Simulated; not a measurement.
# What a change does: single-point calculation on CH4F2NSi

System: CH4F2NSi, multiplicity 2.
Method of run A: UKS PBE-D4/def2-TZVPP.

The geometry comes from this level: PBE0-D4/def2-TZVP. Text and figures count atoms from 1; the logs count them from 0 in places.

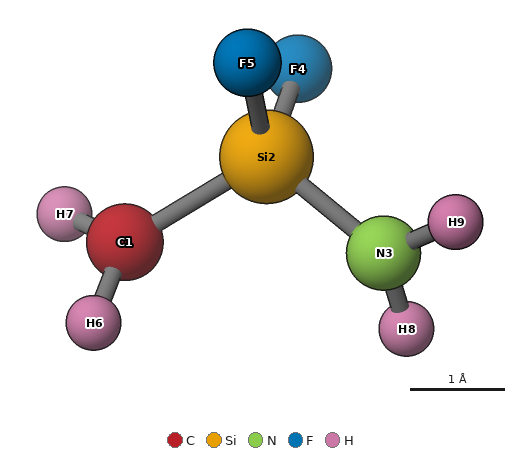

Fig. 1: The structure (ball-and-stick view, seen at a tilt; atoms are numbered from 1 in the order of the input).

## The input, run A
```yaml
crystal:
  periodic: [false, false, false]
  atoms:
    - {symbol: C, position_ang: [-0.763112, 1.160871, -0.667349]}
    - {symbol: Si, position_ang: [0.513062, -0.062579, -0.222254]}
    - {symbol: N, position_ang: [0.040851, -1.027126, 1.079743]}
    - {symbol: F, position_ang: [0.867538, -0.865441, -1.552632]}
    - {symbol: F, position_ang: [1.891054, 0.604984, 0.208982]}
    - {symbol: H, position_ang: [-1.341040, 1.694232, 0.079653]}
    - {symbol: H, position_ang: [-0.975638, 1.430065, -1.696422]}
    - {symbol: H, position_ang: [-0.863591, -1.465716, 1.112928]}
    - {symbol: H, position_ang: [0.719475, -1.515688, 1.640250]}
basis:
  gaussian: {orbitals: def2-TZVPP}
magnetization: {spin_polarized: true, initial_magnetization: 1}
hamiltonian: {xc: pbe, dispersion: d4}
output: {forces: true, orbitals: {seedname: orbitals}}
```

Hardware: 4 CPU threads, shared host.

## Output (run A)
```
Functional definition: PBE
  parameter kappa = 0.804
  parameter beta = 0.06672455060314922
  exchange = pbe_x(kappa = kappa, mu = beta*pi^2/3)
  correlation = pbe_c(beta = beta)
1171 factors; their error is unknown
mean field evaluation 1: about -15883.7768 eV, gradient 6.4e1 eV
mean field evaluation 2: about -15853.7305 eV, gradient 9.8e1 eV
mean field evaluation 4: about -15897.9673 eV, gradient 7.9e0 eV
mean field evaluation 8: about -15898.2107 eV, gradient 1.8e-1 eV
mean field evaluation 16: about -15898.1866 eV, gradient 3.5e-4 eV
mean field -15898.18657808 eV, -584.2475805666 hartree, gradient 4.2e-5 eV, S^2 0.753285; 0 other end points of the search recorded, 0 dependent functions left out
the calculation of the forces begins
reference -15898.18661746 eV, -584.2475820137 hartree; 25, 24 occupied and 197, 198 virtual orbitals, 1171 factors
Total energy: -15898.36386108 eV, -584.2540955968 hartree
Atom 0 at    -0.763112     1.160871    -0.667349 Å, force     0.010260    -0.020658     0.018634 eV/Å
Atom 1 at     0.513062    -0.062579    -0.222254 Å, force    -0.426858     0.120474     0.076452 eV/Å
Atom 2 at     0.040851    -1.027126     1.079743 Å, force    -0.051969     0.099881     0.125596 eV/Å
Atom 3 at     0.867538    -0.865441    -1.552632 Å, force     0.139923    -0.347203    -0.582252 eV/Å
Atom 4 at     1.891054     0.604984     0.208982 Å, force     0.587760     0.310118     0.199184 eV/Å
Atom 5 at    -1.341040     1.694232     0.079653 Å, force    -0.126225     0.115888     0.146767 eV/Å
Atom 6 at    -0.975638     1.430065    -1.696422 Å, force    -0.047852     0.063117    -0.208226 eV/Å
Atom 7 at    -0.863591    -1.465716     1.112928 Å, force    -0.303188    -0.160340     0.025301 eV/Å
Atom 8 at     0.719475    -1.515688     1.640250 Å, force     0.218149    -0.181277     0.198545 eV/Å
Dipole moment:    -0.434288    -0.105399     0.245243 e Å
```

The input of run B differs as follows (lines with − go, lines with + come):
```diff
-hamiltonian: {xc: pbe, dispersion: d4}
+hamiltonian: {xc: {name: wB97M-V}}
```

Predict how the results change.

The total energies belong to different models, so their difference says nothing on which is more stable or more accurate. The largest force goes from 0.694 to 0.167 eV/Å. The HOMO goes from −6.24 to −9.72 eV. The LUMO goes from −4.03 to −0.90 eV. The dipole moment goes from 2.45 to 2.51 D.

## Output (run B)
```
Functional definition: wB97M-V
  parameter omega = 0.3/bohr
  parameter cx = 0.15
  parameter cx01 = 1.007
  parameter cx10 = 0.259
  parameter css00 = 0.443
  parameter css04 = -1.437
  parameter css10 = -4.535
  parameter css20 = -3.390
  parameter css43 = 4.278
  parameter cos00 = 1.000
  parameter cos10 = 1.358
  parameter cos20 = 2.924
  parameter cos21 = -8.812
  parameter cos60 = -1.390
  parameter cos61 = 9.142
  parameter b = 6.0
  parameter c = 0.01
  gx(w, u) = 1 - cx + cx01*u + cx10*w
  gss(w, u) = css00 + css04*u^4 + css10*w + css20*w^2 + css43*w^4*u^3
  gos(w, u) = cos00 + cos10*w + (cos20 + cos21*u)*w^2 + (cos60 + cos61*u)*w^6
  exchange = spin_sum(e_x_unif_sr(omega)*gx(b97_w, b97_u_x)) + cx*exact_x_sr(omega) + exact_x_lr(omega)
  correlation = spin_sum(e_c_pw_mod_same_spin*gss(b97_w, b97_u_same))
      + integral(e_c_pw_mod_opposite_spin*gos(b97_w_opposite, b97_u_opposite)) + vv10(b, c)
1174 factors; their error is unknown
259 factors; integrals over basis functions are off by at most 9.9e-6 eV
mean field evaluation 1: about -15901.6546 eV, gradient 4.4e1 eV
mean field evaluation 2: about -15903.0135 eV, gradient 4.1e1 eV
mean field evaluation 4: about -15907.9928 eV, gradient 1.2e0 eV
mean field evaluation 8: about -15908.0041 eV, gradient 3.1e-2 eV
mean field evaluation 16: about -15908.0174 eV, gradient 9.8e-5 eV
mean field -15908.01744923 eV, -584.6088584176 hartree, gradient 5.7e-5 eV, S^2 0.752866; 0 other end points of the search recorded, 0 dependent functions left out
the calculation of the forces begins
reference -15908.01749364 eV, -584.6088600499 hartree; 25, 24 occupied and 197, 198 virtual orbitals, 1174 factors
Total energy: -15908.01749364 eV, -584.6088600499 hartree
Atom 0 at    -0.763112     1.160871    -0.667349 Å, force    -0.067657     0.062654    -0.029835 eV/Å
Atom 1 at     0.513062    -0.062579    -0.222254 Å, force    -0.148440     0.074766     0.014964 eV/Å
Atom 2 at     0.040851    -1.027126     1.079743 Å, force    -0.017066    -0.056306     0.048984 eV/Å
Atom 3 at     0.867538    -0.865441    -1.552632 Å, force     0.024665    -0.078420    -0.120074 eV/Å
Atom 4 at     1.891054     0.604984     0.208982 Å, force     0.135553     0.069544     0.046481 eV/Å
Atom 5 at    -1.341040     1.694232     0.079653 Å, force     0.056625    -0.050447    -0.075645 eV/Å
Atom 6 at    -0.975638     1.430065    -1.696422 Å, force     0.021753    -0.024396     0.106793 eV/Å
Atom 7 at    -0.863591    -1.465716     1.112928 Å, force     0.018084    -0.000055     0.012961 eV/Å
Atom 8 at     0.719475    -1.515688     1.640250 Å, force    -0.023518     0.002660    -0.004630 eV/Å
Dipole moment:    -0.449422    -0.104617     0.244649 e Å
```

## The two runs side by side

| quantity | run A | run B |
| --- | --- | --- |
| outcome | converged | converged |
| total energy (hartree) | −584.254096 | −584.608860 |
| HOMO (eV) | −6.24 | −9.72 |
| LUMO (eV) | −4.03 | −0.90 |
| dipole moment (D) | 2.45 | 2.51 |
| ⟨S²⟩ | 0.753 | 0.753 |
| largest force (eV/Å) | 0.694 | 0.167 |
| basis functions | 222 | 222 |
| wall time (shared host) | 1.9 s | 7 s |
